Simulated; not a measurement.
# Molecular dynamics, with input and output: AlN2H4F (part 2 of 2)

AlN2H4F; RKS PBE0/def2-SVP. It belongs to a series of runs on one base structure; here: dynamics from the start.

Geometry of the input (Å):
```
Al -0.0026  0.0315  -0.0996
F  -0.0109  0.1385  1.5642
N  1.5552  0.0962  -0.9241
H  1.7032  0.0466  -1.9247
H  2.4427  0.1936  -0.4460
N  -1.5525  -0.1326  -0.9254
H  -2.4456  -0.1658  -0.4485
H  -1.6895  -0.2080  -1.9258
```

The program's output, continued
```
md step    99: t =    99.00 fs  T =  1497.5 K  F+E_penalty+E_count = -12346.04791408 eV  E_kin = 1.548547 eV  (28 SCF iters)
these checks for a lower state are left out or cut short: starts, cluster_reference, orbital_swaps, neighbouring_geometries, increment
835 factors; integrals over basis functions are off by at most 9.7e-4 eV
mean field -12345.91489979 eV, -453.7040042054 hartree, gradient 7.1e-6 eV, S^2 0.000000; 0 other end points of the search recorded, 0 dependent functions left out
the calculation of the forces begins
reference -12345.91492964 eV, -453.7040053026 hartree; 20, 20 occupied and 60, 60 virtual orbitals, 835 factors
835 factors; integrals over basis functions are off by at most 9.7e-4 eV
mean field evaluation 800: about -12317.7205 eV, gradient 1.1e2 eV
mean field -12345.91489979 eV, -453.7040042054 hartree, gradient 7.1e-6 eV, S^2 0.000000; 1 other end points of the search recorded, 0 dependent functions left out
the calculation of the forces begins
reference -12345.91492964 eV, -453.7040053026 hartree; 20, 20 occupied and 60, 60 virtual orbitals, 835 factors
md step   100: t =   100.00 fs  T =  1474.8 K  F+E_penalty+E_count = -12345.91489979 eV  E_kin = 1.525047 eV  (26 SCF iters)
```

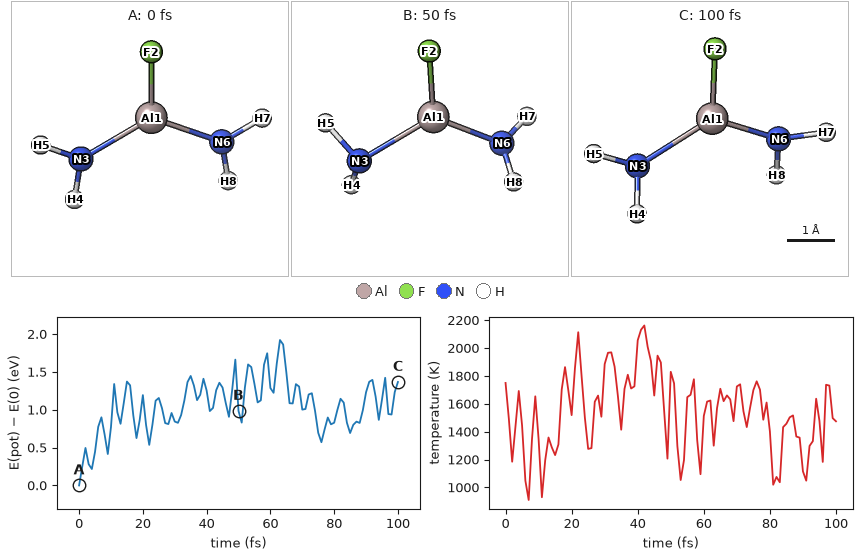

Fig. 1: Frames of the molecular dynamics (ball-and-stick, seen at a tilt) above the curves, on which the letters mark them. The trajectory kept here has 101 frames over 100 fs. The temperature starts at 1750 K, ranges from 910 to 2162 K and averages 1477 K over the second half. The potential energy ends 1.368 eV above its first value. After an unweighted best fit of the last frame on the first, the root-mean-square displacement is 0.32 Å, and H4 has moved furthest (0.55 Å).

```
Total energy: -12345.91492964 eV, -453.7040053026 hartree
Atom 0 at     0.567447    -0.349659    -0.291265 Å, force     3.455406    -0.081528     0.897950 eV/Å
Atom 1 at     0.323182     0.169192     1.305602 Å, force     0.468777    -0.057306    -0.791191 eV/Å
Atom 2 at     2.279680    -0.820455    -1.091692 Å, force     0.755028     2.473652    -0.200524 eV/Å
Atom 3 at     2.526669    -0.322639    -2.023672 Å, force    -1.115127    -1.138749     1.655741 eV/Å
Atom 4 at     3.203202    -0.587022    -0.593165 Å, force    -1.967340    -0.645172    -0.283690 eV/Å
Atom 5 at    -0.840549    -0.809763    -1.099783 Å, force    -2.942496    -3.724173    -5.444834 eV/Å
Atom 6 at    -1.864513    -0.633272    -1.124267 Å, force     1.214476     0.144464     0.590002 eV/Å
Atom 7 at    -0.765481    -1.576287    -2.021333 Å, force     0.131276     3.028812     3.576547 eV/Å
Dipole moment:    -0.036414     0.089862    -0.540283 e Å
```

Trajectory as extended XYZ (Å, eV, eV/Å), 12 of the 101 frames kept, from step=0 to step=100
```
8
Properties=species:S:1:pos:R:3:forces:R:3 step=0 time_fs=0.0 energy=-12347.28240 temperature=1750.0
Al   -0.0026    0.0315   -0.0996   -0.0031   0.0112  -0.0020
F    -0.0109    0.1385    1.5642    0.0001  -0.0040  -0.0035
N     1.5552    0.0962   -0.9241   -0.0090  -0.0034  -0.0171
H     1.7032    0.0466   -1.9247   -0.0029  -0.0003   0.0157
H     2.4427    0.1936   -0.4460    0.0089  -0.0002   0.0041
N    -1.5525   -0.1326   -0.9254    0.0054  -0.0026   0.0036
H    -2.4456   -0.1658   -0.4485    0.0024  -0.0009  -0.0029
H    -1.6895   -0.2080   -1.9258   -0.0018   0.0001   0.0022
8
Properties=species:S:1:pos:R:3:forces:R:3 step=9 time_fs=9.0 energy=-12346.86714 temperature=1654.2
Al   -0.0442    0.0105   -0.1327    0.7855   0.1319  -0.7527
F    -0.0286    0.1253    1.4647   -0.4248   0.2209   2.5346
N     1.6171    0.0580   -0.7355   -0.2448  -0.2807  -1.1233
H     1.6705   -0.3338   -1.6747    0.5065   0.1684  -0.0385
H     2.5146    0.4718   -0.4791   -0.5873  -0.2059   0.1178
N    -1.5487   -0.1839   -1.0117   -0.4652   0.4399  -0.8905
H    -2.5226    0.0366   -0.7489    0.9156  -0.2822  -0.0942
H    -1.4067    0.0314   -2.0054   -0.4855  -0.1922   0.2469
8
Properties=species:S:1:pos:R:3:forces:R:3 step=18 time_fs=18.0 energy=-12346.65639 temperature=1863.7
Al   -0.0618    0.0037   -0.1710    1.4999  -0.0465  -0.9595
F     0.0142    0.0631    1.4378   -0.9174   0.2692   2.2403
N     1.6592   -0.0126   -0.6471   -1.7989  -1.9921  -2.1113
H     1.8507   -0.7410   -1.3669    0.2455   0.9812   0.5517
H     2.4686    0.5013   -0.4334    1.0862   0.7313   0.4653
N    -1.4934   -0.2945   -1.1480   -1.1390   0.9557  -1.2197
H    -2.4676   -0.1638   -0.8576    0.4378  -0.4051   0.5389
H    -1.5503    0.1088   -2.1009    0.5859  -0.4937   0.4942
8
Properties=species:S:1:pos:R:3:forces:R:3 step=27 time_fs=27.0 energy=-12346.45834 temperature=1615.1
Al   -0.0132   -0.0706   -0.2139    1.2904  -0.9921  -0.0705
F     0.0411    0.0090    1.4952   -0.8902   0.2730  -1.0824
N     1.7300   -0.2010   -0.6796   -0.7970  -1.0380  -1.1148
H     2.3863   -0.7637   -1.2339   -1.0755   0.0272  -0.0509
H     2.3118    0.5048   -0.3292    0.9955   1.4599   1.0937
N    -1.4595   -0.3794   -1.2567    0.0997   0.5590  -0.1833
H    -2.2751   -0.5531   -0.6288    0.2789   0.2271  -1.5209
H    -1.6238   -0.1914   -2.3131    0.0982  -0.5161   2.9292
8
Properties=species:S:1:pos:R:3:forces:R:3 step=36 time_fs=36.0 energy=-12345.96097 temperature=1707.9
Al    0.0891   -0.1664   -0.2458    0.4920  -1.1392   1.0086
F     0.0126    0.0384    1.4947   -0.2193   0.0620  -2.1770
N     1.7885   -0.3371   -0.7544   -0.9055   0.1942   0.0150
H     2.5737   -0.8224   -1.1675   -0.5599  -0.1757  -0.3800
H     2.1835    0.3110   -0.1151    1.1791   0.8179   0.9569
N    -1.3273   -0.4861   -1.2534   -4.4376  -2.9180  -2.5103
H    -2.1360   -1.2098   -0.9661    2.4693   2.2768   0.2202
H    -1.6503   -0.5436   -2.3194    1.9821   0.8820   2.8665
8
Properties=species:S:1:pos:R:3:forces:R:3 step=45 time_fs=45.0 energy=-12345.98917 temperature=1659.5
Al    0.1628   -0.2445   -0.2571    0.8097  -0.0619   1.6684
F     0.0203    0.1277    1.4405    0.2219  -0.3453  -1.8142
N     1.8627   -0.3432   -0.8378   -0.1271  -0.8551  -0.4770
H     2.3803   -1.0320   -1.4110   -1.1243   0.5998  -0.2934
H     2.4332   -0.3918   -0.0272    0.8661   0.6006   1.3999
N    -1.2567   -0.5942   -1.2086   -2.4597  -0.4706  -2.7876
H    -1.9440   -1.4667   -0.9854    2.0111   3.2797  -1.2967
H    -1.3523   -0.0141   -2.2121   -0.1976  -2.7471   3.6006
8
Properties=species:S:1:pos:R:3:forces:R:3 step=55 time_fs=55.0 energy=-12345.94121 temperature=1648.2
Al    0.2178   -0.3245   -0.1824    2.2722   0.3986  -0.7428
F     0.0929    0.1674    1.3788   -0.1081   0.0678   0.8305
N     1.9614   -0.3887   -0.8827   -3.5631  -0.1805  -2.2448
H     1.8768   -1.1197   -1.6448    0.4259   1.0686   0.9080
H     2.4669   -0.8100   -0.1739    2.0385  -1.0791   1.9501
N    -1.1268   -0.6688   -1.2053   -4.2786   1.1635  -4.3117
H    -2.0632   -1.1764   -1.0027    2.2485   1.3521  -0.3633
H    -1.3387    0.0000   -2.1912    0.9648  -2.7909   3.9739
8
Properties=species:S:1:pos:R:3:forces:R:3 step=64 time_fs=64.0 energy=-12345.41978 temperature=1568.9
Al    0.2810   -0.3640   -0.1413    2.0820  -0.2226  -2.2853
F     0.1036    0.1773    1.3510   -0.4904   0.6100   2.3153
N     1.9748   -0.4725   -0.8986   -3.8293   1.0057  -0.1338
H     1.5213   -0.9885   -1.6477    0.2502  -0.0866  -1.2293
H     2.7111   -1.0762   -0.7213    2.1625  -1.2028   1.1888
N    -1.0546   -0.6888   -1.2536   -4.6902   0.6224  -2.8544
H    -2.1006   -0.9707   -0.8259    3.7764   1.2032  -1.7276
H    -1.2277   -0.2387   -2.3679    0.7389  -1.9293   4.7262
8
Properties=species:S:1:pos:R:3:forces:R:3 step=73 time_fs=73.0 energy=-12346.06362 temperature=1433.4
Al    0.3885   -0.3377   -0.1750   -0.9713  -0.0613  -0.3201
F     0.1176    0.2176    1.3872    0.1588  -0.2954  -0.4319
N     1.9152   -0.5833   -0.9930   -0.4283  -0.2084  -2.2211
H     1.6245   -0.7018   -2.0022    0.2794   0.0773   1.2355
H     2.8990   -0.7747   -1.0521    0.3367   0.1856   0.8095
N    -1.0354   -0.6776   -1.2675   -0.5355  -0.4925  -0.9254
H    -1.9927   -0.9482   -0.7502    2.7107   0.7830  -2.6015
H    -0.8484   -0.7728   -2.4124   -1.5506   0.0116   4.4550
8
Properties=species:S:1:pos:R:3:forces:R:3 step=82 time_fs=82.0 energy=-12346.13687 temperature=1075.5
Al    0.5070   -0.3373   -0.2328   -3.8714   0.2496   1.8457
F     0.1664    0.1849    1.4192    0.7855  -0.7131  -2.2458
N     1.9419   -0.6922   -1.0825    1.4443   0.7279  -2.4263
H     2.0053   -0.3125   -2.0631   -0.4626  -0.8213   1.0966
H     2.8033   -0.3868   -0.7063    1.4656   0.1027   0.7983
N    -0.9536   -0.6867   -1.2578   -2.8923  -2.7370  -2.5007
H    -1.9430   -1.0197   -0.9623    2.2609   1.2957   0.1958
H    -1.0359   -1.1957   -2.2798    1.2700   1.8955   3.2364
8
Properties=species:S:1:pos:R:3:forces:R:3 step=91 time_fs=91.0 energy=-12345.91265 temperature=1048.8
Al    0.5432   -0.3475   -0.2742   -0.6208   0.1520   1.5834
F     0.2295    0.1864    1.4158    0.9274  -0.7630  -2.6208
N     2.1571   -0.7631   -1.1310   -2.4631   0.7045   0.0509
H     2.2637   -0.2508   -2.0276    0.2363  -0.3580   0.8270
H     2.8320   -0.4696   -0.4603    1.4614   0.3082   0.2445
N    -0.9267   -0.7244   -1.2093    2.4584  -1.3073  -1.8974
H    -1.9124   -0.6827   -0.8764    1.0540  -0.6437  -1.2359
H    -0.4616   -1.3196   -2.1048   -3.0535   1.9072   3.0484
8
Properties=species:S:1:pos:R:3:forces:R:3 step=100 time_fs=100.0 energy=-12345.91490 temperature=1474.8
Al    0.5674   -0.3497   -0.2913    3.4554  -0.0815   0.8980
F     0.3232    0.1692    1.3056    0.4688  -0.0573  -0.7912
N     2.2797   -0.8205   -1.0917    0.7550   2.4737  -0.2005
H     2.5267   -0.3226   -2.0237   -1.1151  -1.1387   1.6557
H     3.2032   -0.5870   -0.5932   -1.9673  -0.6452  -0.2837
N    -0.8405   -0.8098   -1.0998   -2.9425  -3.7242  -5.4448
H    -1.8645   -0.6333   -1.1243    1.2145   0.1445   0.5900
H    -0.7655   -1.5763   -2.0213    0.1313   3.0288   3.5765
```

Results in brief

| quantity | value |
| --- | --- |
| outcome | finished |
| mean temperature over the second half | 1477 K |
| trajectory | 100 steps, 100 fs |
| ensemble | nvt_langevin |
| temperature in the input | 2000.0 K |
| time step | 1.0 fs |
| potential energy (last step) | −12345.9149 eV |
| mean-field energy (last step) | −12345.9149 eV |
| largest force (length of the vector) (last step) | 7.223 eV/Å |
| wall time | 4.4 min |
| peak memory | 0.14 GiB |

So short a trajectory is not equilibrated. The logged temperature at the start can lie below the typed one, since it is counted over all degrees of freedom.

Hardware: one thread of Arm Neoverse V2. The host was shared, and the program was a development build.
